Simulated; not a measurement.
**Run report: GdN, single-point calculation (part 1 of 2)**

The run: single-point calculation of GdN (P6₃/mmc, 8 atoms in the cell). Method and program: DFT PBE+U, scalar-relativistic, plane waves, PAW, Ueff = 6 eV on Gd f, spin-polarised.

The structure was built on a prototype by a generator; it need not be a known phase. It belongs to a series of runs on one base structure; here: coarse mesh, to find the state of the open shells.

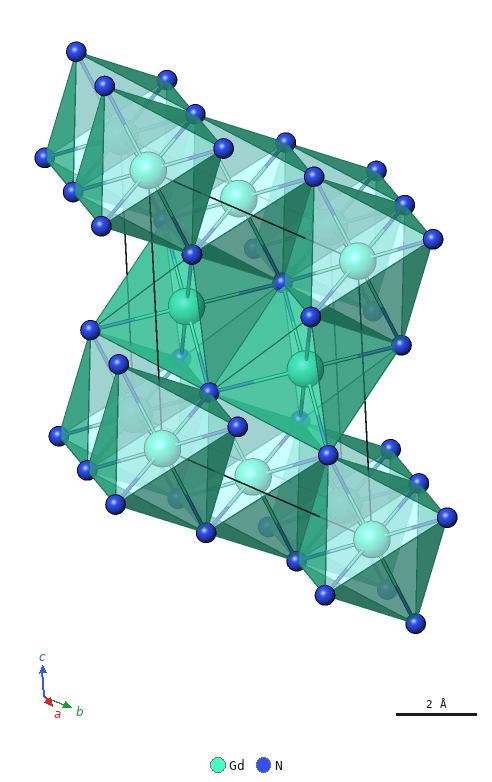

Figure 1. The structure (polyhedral view of the reduced cell, seen slightly off an axis; polyhedra are completed across the faces of the cell). An atom can appear more than once, as a periodic image.

### Input file
```yaml
crystal:
  lattice:
    - [3.4759759491, 0.0, 0.0]
    - [-1.7379879745, 3.0102834748, 6.1148182391]
    - [0.0, 0.0, 12.2296364782]
  atoms:
    - { symbol: Gd, position: [0.0, 0.0, 0.0], spin: 7.0 }
    - { symbol: Gd, position: [0.0, 0.0, 0.25], spin: 7.0 }
    - { symbol: "N", position: [0.3333333333, 0.6666666667, 0.7916666667] }
    - { symbol: "N", position: [0.6666666667, 0.3333333333, 0.2083333333] }
    - { symbol: Gd, position: [0.0, 0.0, 0.5], spin: 7.0 }
    - { symbol: Gd, position: [0.0, 0.0, 0.75], spin: 7.0 }
    - { symbol: "N", position: [0.3333333333, 0.6666666667, 0.2916666667] }
    - { symbol: "N", position: [0.6666666667, 0.3333333333, 0.7083333333] }
basis:
  ecutwfc: 420
  ecutrho_ratio: 4
kpoints:
  mp_grid: { grid: [5, 5, 5] }
hamiltonian:
  xc: pbe
  hubbard: { sites: [{ species: Gd, l: f, u_eff: 6.0 }] }
scf:
  occupations: { method: gaussian, width: 0.05 }
output:
  forces: true
  stress: true
  eigenvalues: true
  populations: true
  hubbard: { sites: [{ species: Gd, l: f }] }
magnetization:
  spin_polarized: true
```

Command:
```bash
dft run input.yaml --threads 2 --pin off --max-ram 2662MiB --backend cpu --events-out ev --progress --plain --runs-dir out
```

### Output
```
basis.fft_grid_basis auto: the FFT boxes are laid along the combinations [[1, 0, 0], [0, 1, 0], [-1, -2, 1]] of the cell's own vectors, 3.476, 7.034 and 6.021 Å long. The dense box has 24×48×45 points. Along the cell's own vectors, as sized, it would have 24×48×90, 2.00 times as many. Of the 16 symmetry operations that the crystal satisfies within crystal.symmetry.tolerance (time reversal apart; of a slab, those that keep its plane) the dense box along the cell's own vectors carries 4, and the one as laid loses 2 of those. basis.fft_grid_basis: typed keeps the cell's own vectors: state it where this run's energies or levels are differenced outside the engine with another run's, or held beside a run that keeps those vectors.
Gd: projections on atomic orbitals take those of the free atom [Kr 4d10] 4f7 5s2 5p6 5d1 6s2, of charge +0.00 (hamiltonian.pseudopotentials.projection_atoms); the dataset's partial waves leave at most 2.5e-4 of an orbital's norm unspanned inside its sphere
N: projections on atomic orbitals take those of the free atom [He] 2s2 2p3, of charge +0.00 (hamiltonian.pseudopotentials.projection_atoms); the dataset's partial waves leave at most 9.3e-9 of an orbital's norm unspanned inside its sphere
Engine: dft, aarch64-unknown-linux-gnu
Pseudopotentials: kind: paw
Pseudopotential: Gd, paw, valence charge 18, recommended cutoff 420 eV (normal), Gd.paw
Pseudopotential: N, paw, valence charge 5, recommended cutoff 420 eV (normal), N.paw
Functional definition: PBE
  parameter kappa = 0.804
  parameter beta = 0.06672455060314922
  exchange = pbe_x(kappa = kappa, mu = beta*pi^2/3)
  correlation = pbe_c(beta = beta)
Crystal: 8 atoms, lattice volume = 127.967 Å³
Basis set: ecut = 420 eV, 2539 PW (Γ), FFT grids on a1, a2, −a1−2a2+a3, exchange–correlation on 48×96×90 points (8 copies of the dense FFT grid, shifted against one another)
Bands: 72, of which v1, the nominal top of the filled ones, is band 46 counted from 1 (45 counted from 0)
Symmetry: 16 space group operations
Space group: P63/mmc (ITA 194), of the structure as read, at distance tolerance 5.0e-5 Å
Magnetic group: BNS 194.263 (UNI 1493), of the structure as read, at distance tolerance 5.0e-5 Å
k-points: 27 of 125
Non-local potential: Gd, projectors of the file, l = 0: 3, l = 1: 2, l = 2: 2, l = 3: 3
Non-local potential: N, projectors of the file, l = 0: 2, l = 1: 2, l = 2: 1
PAW form: soft (Blöchl's): semilocal exchange-correlation on the pseudo side does not see the compensation charge
PAW one-centre angular grid: Gd, 590 points (default); XC on 64 Gauss nodes
PAW one-centre angular grid: N, 110 points (default); XC on 64 Gauss nodes
Initial density: superposition of atomic densities (chi_scale 0.1, normalization cell, long waves kept (reshape's long-wave potential 0.00 eV rms))
Initial wavefunctions: pseudopotential atomic-orbital guess
Functional: x = pbe(κ = 0.804, μ = 0.2195149727645171), c = pbe(β = 0.06672455060314922)
SCF iter   1: F=—  HF=-38872.459860 eV  |F-HF|=—  |Δ(HF+E_count)|=         —  Δρ=5.54e-2 (↑3.16e-2 ↓5.54e-2)  dr2=3.60e0  dr2_m=1.57e0  M=28.000 μB ∫|m|=28.240 μB  β_m=0.30  ethr=3.10e-3  ⟨swp⟩=5.0  Hψ=12800  notcnv=0  defer=254
preconditioner: auto → Resta (q_TF=auto, 2.582 Å⁻¹)  ε∞=5.5  [insulator: Δε(μ)=0.249 eV  Ē_g=14.241 eV  σ=0.050 eV  W_gap=0.99  n_scr=38 (ndim 8)  ℏωp=30.1 eV  f_vac=0.000  D(μ)=0.02/eV (n_scr^D=0)  ε∞_Penn≈5.5]
spin=Collinear: Resta preconditioning applied to the charge; magnetization (m = ρ↑ − ρ↓) channel mixes plain (no charge-response kernel on spin).
SCF iter   2: F=—  HF=-38872.839925 eV  |F-HF|=—  |Δ(HF+E_count)|=   3.80e-1  Δρ=4.07e-2 (↑2.46e-2 ↓4.07e-2)  dr2=1.31e0  dr2_m=8.98e-1  M=28.000 μB ∫|m|=28.422 μB  β_m=0.65  ethr=3.10e-3  ⟨swp⟩=1.9  Hψ=5151  notcnv=0
SCF iter   3: F=—  HF=-38873.848977 eV  |F-HF|=—  |Δ(HF+E_count)|=    1.01e0  Δρ=1.38e-2 (↑9.10e-3 ↓1.38e-2)  dr2=9.01e-1  dr2_m=1.03e-2  M=28.000 μB ∫|m|=28.755 μB  β_m=0.57  ethr=1.42e-3  ⟨swp⟩=2.2  Hψ=5468  notcnv=0  defer=1
SCF iter   4: F=—  HF=-38873.703979 eV  |F-HF|=—  |Δ(HF+E_count)|=   1.45e-1  Δρ=2.61e-3 (↑2.61e-3 ↓1.55e-3)  dr2=9.30e-3  dr2_m=2.62e-3  M=28.000 μB ∫|m|=28.918 μB  β_m=0.79  ethr=9.80e-4  ⟨swp⟩=3.0  Hψ=7988  notcnv=0
SCF iter   5: F=—  HF=-38873.715176 eV  |F-HF|=—  |Δ(HF+E_count)|=   1.12e-2  Δρ=7.77e-4 (↑6.38e-4 ↓7.77e-4)  dr2=1.48e-3  dr2_m=3.11e-4  M=28.000 μB ∫|m|=28.980 μB  β_m=0.89  ethr=1.01e-5  ⟨swp⟩=2.2  Hψ=7896  notcnv=0
SCF iter   6: F=—  HF=-38873.716160 eV  |F-HF|=—  |Δ(HF+E_count)|=   9.84e-4  Δρ=3.68e-4 (↑3.68e-4 ↓2.84e-4)  dr2=2.74e-4  dr2_m=6.27e-5  M=28.000 μB ∫|m|=29.015 μB  β_m=0.76  ethr=1.61e-6  ⟨swp⟩=2.1  Hψ=7518  notcnv=0
SCF iter   7: F=—  HF=-38873.715945 eV  |F-HF|=—  |Δ(HF+E_count)|=   2.15e-4  Δρ=1.75e-4 (↑1.75e-4 ↓7.96e-5)  dr2=5.59e-5  dr2_m=1.34e-5  M=28.000 μB ∫|m|=29.023 μB  β_m=0.88  ethr=2.98e-7  ⟨swp⟩=2.0  Hψ=7297  notcnv=0
Initial density: handed on by an earlier stage of this run
iter 1 solved again at ethr=3.62e-8 eV; its pass at ethr=1.09e-6 eV (dr2=3.33e-5 eV) is discarded
SCF iter   1: F=—  HF=-38873.716020 eV  |F-HF|=—  |Δ(HF+E_count)|=         —  Δρ=1.80e-4 (↑1.80e-4 ↓1.26e-4)  dr2=1.01e-4  dr2_m=1.30e-5  M=28.000 μB ∫|m|=29.021 μB  ethr=3.62e-8  ⟨swp⟩=2.7  Hψ=27472  notcnv=0
eigensolver tolerance schedule calibrated: the retry pair's looser diagonalisation under-reported the residual by θ = 0.37 (0.25/decade); ethr = c·dr2/N_el runs at the constant in force after the calibration composes with the one it found (an armed cap, an earlier calibration), c = 1.6e-2
iteration 1: the SCF starts in the orbital order of the open f shells that the search before it chose, by its bands or by converging an SCF in each of two, with that order's moments; no other order was found more than 0.2 meV higher (one found slightly lower counts as degenerate)
preconditioner: auto → Kerker (q_TF=auto, 2.582 Å⁻¹)  [metal: Δε(μ)=0.005 eV  Ē_g=14.236 eV  σ=0.050 eV  W_gap=0.06  n_scr=38 (ndim 8)  ℏωp=30.1 eV  f_vac=0.000  D(μ)=0.71/eV (n_scr^D=0)]
spin=Collinear: Kerker preconditioning applied to the charge; magnetization (m = ρ↑ − ρ↓) channel mixes plain (no charge-response kernel on spin).
SCF iter   2: F=—  HF=-38873.716187 eV  |F-HF|=—  |Δ(HF+E_count)|=         —  Δρ=3.53e-4 (↑3.53e-4 ↓3.45e-4)  dr2=8.22e-4  dr2_m=8.40e-7  M=28.000 μB ∫|m|=29.019 μB  β_m=0.30  ethr=1.75e-8  ⟨swp⟩=3.9  Hψ=8239  notcnv=0
Mixer restart at iter 2: flushing history
SCF iter   3: F=—  HF=-38873.716043 eV  |F-HF|=—  |Δ(HF+E_count)|=   1.44e-4  Δρ=1.32e-4 (↑1.08e-4 ↓1.32e-4)  dr2=1.16e-4  dr2_m=4.14e-7  M=28.000 μB ∫|m|=29.022 μB  β_m=0.38  ethr=1.75e-8  ⟨swp⟩=3.0  Hψ=6693  notcnv=0
SCF iter   4: F=—  HF=-38873.716020 eV  |F-HF|=—  |Δ(HF+E_count)|=   2.25e-5  Δρ=4.08e-5 (↑4.08e-5 ↓3.39e-5)  dr2=5.66e-6  dr2_m=5.15e-7  M=28.000 μB ∫|m|=29.024 μB  β_m=0.64  ethr=1.75e-8  ⟨swp⟩=3.4  Hψ=6284  notcnv=0
SCF iter   5: F=—  HF=-38873.716018 eV  |F-HF|=—  |Δ(HF+E_count)|=         —  Δρ=1.23e-5 (↑1.23e-5 ↓1.14e-5)  dr2=2.58e-7  dr2_m=1.10e-7  M=28.000 μB ∫|m|=29.025 μB  β_m=0.64  ethr=9.83e-10  ⟨swp⟩=2.5  Hψ=6510  notcnv=0
Mixer restart at iter 5: flushing history
SCF iter   6: F=—  HF=-38873.716018 eV  |F-HF|=—  |Δ(HF+E_count)|=         —  Δρ=8.32e-6 (↑8.32e-6 ↓6.59e-6)  dr2=9.78e-8  dr2_m=4.69e-8  M=28.000 μB ∫|m|=29.025 μB  β_m=0.64  ethr=4.48e-11  ⟨swp⟩=2.2  Hψ=6447  notcnv=0
Mixer restart at iter 6: flushing history
SCF iter   7: F=-38873.716018 eV  HF=-38873.716018 eV  |F-HF|=1.33e-8  |Δ(HF+E_count)|=   3.60e-8  Δρ=5.43e-6 (↑5.43e-6 ↓4.01e-6)  dr2=2.40e-8  dr2_m=1.96e-8  M=28.000 μB ∫|m|=29.026 μB  ethr=1.70e-11  ⟨swp⟩=2.9  Hψ=13592  notcnv=0
SCF 1 converged in 7 iterations: F = -38873.716018 eV  dr2 = 2.40e-8
  greatest PAW one-centre occupation: 0.999 electrons in one spin orbital (limit 2), on the Gd atom at site 5 (counted from 0), in its partial waves of l = 0
SCF converged after 14 iterations (7 of them in the search for the orbital order of the open f shells)
Magnetization: 28.0000 μB (60.0000 up, 32.0000 down)
Absolute magnetization: 29.0256 μB (∫|ρ↑−ρ↓|, with the PAW one-centre terms)
Spin contamination: 0.1086 ħ² per cell (⟨S²⟩ above its minimum at these occupations)
Per-site moments (μB) at R_I (Å): [(6.944442934308504, 1.0406457936295284), (6.944442934308505, 1.0406457936295284), (-0.12518102354990307, 1.0406457936295286), (-0.125181023549904, 1.0406457936295284), (6.944442934308504, 1.0406457936295286), (6.944442934308504, 1.0406457936295286), (-0.12518102354990324, 1.0406457936295286), (-0.1251810235499038, 1.0406457936295284)]
Free energy (F): -38873.716018 eV
Harris-Foulkes:  -38873.716018 eV  (|F-HF|=1.33e-8)
Internal energy: -38873.715134 eV  (E = F + TS)
E sigma→0 (E₀):  -38873.715576 eV
Entropy (-TS):   -0.000885 eV (-0.111 meV/atom)
Fermi energy:    14.088949 eV
--- Per-component energies (eV) ---
  E_band       = 124.389425
  E_kinetic    = 2141.033190
  E_local      = -7898.346166  (includes V_loc(G=0)·N_el)
  E_nonlocal   = 1320.172763
  E_hartree    = 3226.711894
  E_xc         = -1183.466300
  E_vxc        = -1330.085675  (∫ρ·V_xc dr)
  E_hubbard    = 0.609336  (on-site DFT+U / exact-exchange correction)
  E_vhub       = -83.213154  (the Hubbard potential's part of the band-sum identity)
  E_paw        = -26296.111275  (= ΣΔE_a)
  E_vpaw       = -478.602532  (= ΣTr[D̂ρ^β])
  E_aug_tail   = 0.000363  (compensation charges beyond the density's cutoff)
  E_ewald      = -10184.318939
  E_smearing   = -0.000885  (= −TS)
  E_closure    = 0.000000  (closes the sum)
  Σ components = -38873.716018   (vs F -38873.716018, Δ=0.00e0)
```

The PBE+U single point behind this (8 atoms in its input) took 49 s (wall time) on 2 threads of Arm Neoverse V2, with a peak memory of 0.76 GiB. The host was shared, and the program was a development build.
